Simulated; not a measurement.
**Run report: WHClF5, frequency calculation**

System: WHClF5, multiplicity 2.
Method: UKS PBE/def2-SVP.

It belongs to a series of runs on one base structure; here: vibrations at the highest image of the band. Figures and captions count atoms from 1; the log counts them from 0 in places.

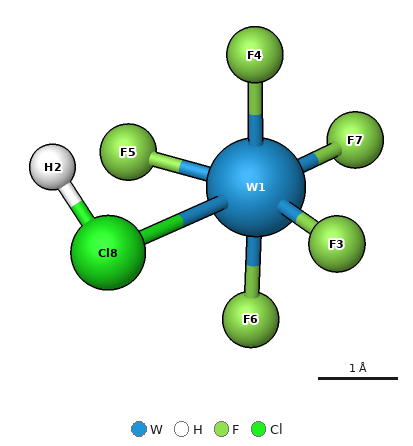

**Figure 1.** The input geometry (ball-and-stick view, seen at a tilt; atoms are numbered from 1 in the order of the input). Sticks mark near contacts.

## Input file
```yaml
crystal:
  periodic: [false, false, false]
  atoms:
    - { symbol: W, position_ang: [0.05974, -0.127134, -0.140207] }
    - { symbol: H, position_ang: [-0.573989, 0.811587, 2.877523] }
    - { symbol: F, position_ang: [1.893147, 0.040035, 0.091179] }
    - { symbol: F, position_ang: [-0.133605, 1.77782, -0.053449] }
    - { symbol: F, position_ang: [-1.681428, -0.293299, 0.498854] }
    - { symbol: F, position_ang: [0.2076, -2.032144, -0.159332] }
    - { symbol: F, position_ang: [-0.140791, -0.118506, -1.99487] }
    - { symbol: Cl, position_ang: [0.369325, -0.058359, 2.640303] }
magnetization:
  spin_polarized: true
  initial_magnetization: 1
basis:
  gaussian: { orbitals: def2-SVP }
hamiltonian:
  xc: pbe
phonons: {}
```

Run as:
```bash
dft run input.yaml --threads 4 --pin off --max-ram 5120MiB --backend cpu --events-out ev --progress --plain --runs-dir out
```

## The program's output
```
Engine: dft, x86_64-unknown-linux-gnu
Functional definition: PBE
  parameter kappa = 0.804
  parameter beta = 0.06672455060314922
  exchange = pbe_x(kappa = kappa, mu = beta*pi^2/3)
  correlation = pbe_c(beta = beta)
1300 factors; their error is unknown
mean field evaluation 1: about -27915.0356 eV, gradient 5.3e1 eV
mean field evaluation 2: about -27762.1664 eV, gradient 2.1e2 eV
mean field evaluation 4: about -27923.2935 eV, gradient 1.8e1 eV
mean field evaluation 8: about -27924.3660 eV, gradient 1.8e-1 eV
mean field evaluation 16: about -27924.2785 eV, gradient 1.4e-3 eV
mean field evaluation 32: about -27924.1565 eV, gradient 9.4e-1 eV
mean field -27924.27854680 eV, -1026.1983088390 hartree, gradient 8.9e-6 eV, S^2 0.752289; 6 other end points of the search recorded, 0 dependent functions left out
the calculation of the forces begins
reference -27924.27861667 eV, -1026.1983114069 hartree; 39, 38 occupied and 86, 87 virtual orbitals, 1300 factors
these checks for a lower state are left out or cut short: stability, starts, cluster_reference, orbital_swaps, neighbouring_geometries, increment
1300 factors; their error is unknown
mean field -27924.27837486 eV, -1026.1983025203 hartree, gradient 2.7e-6 eV, S^2 0.752290; 0 other end points of the search recorded, 0 dependent functions left out
[... from here on the field's lines of each further geometry are left out, up to the last ...]
the calculation of the forces begins
reference -27924.27860562 eV, -1026.1983110009 hartree; 39, 38 occupied and 86, 87 virtual orbitals, 1300 factors
these checks for a lower state are left out or cut short: stability, starts, cluster_reference, orbital_swaps, neighbouring_geometries, increment
1300 factors; their error is unknown
mean field evaluation 352: about -27924.2785 eV, gradient 1.9e-6 eV
mean field -27924.27853492 eV, -1026.1983084026 hartree, gradient 1.9e-6 eV, S^2 0.752288; 0 other end points of the search recorded, 0 dependent functions left out
the calculation of the forces begins
reference -27924.27860480 eV, -1026.1983109706 hartree; 39, 38 occupied and 86, 87 virtual orbitals, 1300 factors
WARN: phonons: modes at or below zero, which the zero-point energy, F, S and C_V leave out: 1, the lowest at -147.44 cm⁻¹. A minimum has none, and a first-order saddle one
Total energy: -27924.27861667 eV, -1026.1983114069 hartree
Atom 0 at     0.059740    -0.127134    -0.140207 Å, force     0.000538    -0.000999     0.000502 eV/Å
Atom 1 at    -0.573989     0.811587     2.877523 Å, force    -0.001153     0.001200     0.000325 eV/Å
Atom 2 at     1.893147     0.040035     0.091179 Å, force    -0.000363    -0.000213    -0.000215 eV/Å
Atom 3 at    -0.133605     1.777820    -0.053449 Å, force    -0.000592     0.000036     0.000496 eV/Å
Atom 4 at    -1.681428    -0.293299     0.498854 Å, force     0.000343     0.000510    -0.000077 eV/Å
Atom 5 at     0.207600    -2.032144    -0.159332 Å, force    -0.000087     0.001181    -0.000422 eV/Å
Atom 6 at    -0.140791    -0.118506    -1.994870 Å, force     0.000149    -0.000631    -0.000755 eV/Å
Atom 7 at     0.369325    -0.058359     2.640303 Å, force     0.001165    -0.001084     0.000145 eV/Å
Dipole moment:    -0.103517     0.199511     0.753447 e Å
Vibrations: -147.44 68.56 75.52 122.73 143.95 151.78 172.77 180.86 204.99 223.00 228.02 482.26 634.74 653.79 688.72 696.51 703.42 2833.57 cm⁻¹, zero-point energy 0.512377 eV
```

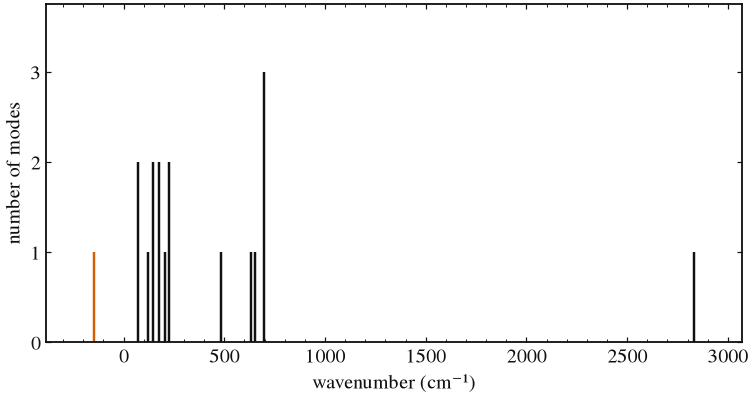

**Figure 2.** Harmonic vibrational wavenumbers from the force constants; neighbouring modes closer than 14 cm⁻¹ are counted in one stick, and imaginary ones are drawn at negative wavenumbers. 18 modes from 147i to 2834 cm⁻¹, 1 imaginary beyond 8i (147i cm⁻¹): a first-order saddle point, if the geometry is stationary.

## Summary

```json
{"quantity": "outcome", "value": "converged"}
{"quantity": "total energy", "value": "−27924.2786 eV"}
{"quantity": "mean-field energy", "value": "−27924.2786 eV"}
{"quantity": "⟨S²⟩", "value": "0.752"}
{"quantity": "largest force (length of the vector)", "value": "0.002 eV/Å"}
{"quantity": "hardware", "value": "4 threads of AMD EPYC (Zen 5), 32 GiB of memory available, shared host"}
{"quantity": "wall time", "value": "38 s (CPU time 2.3 min)"}
{"quantity": "peak memory", "value": "0.25 GiB"}
```
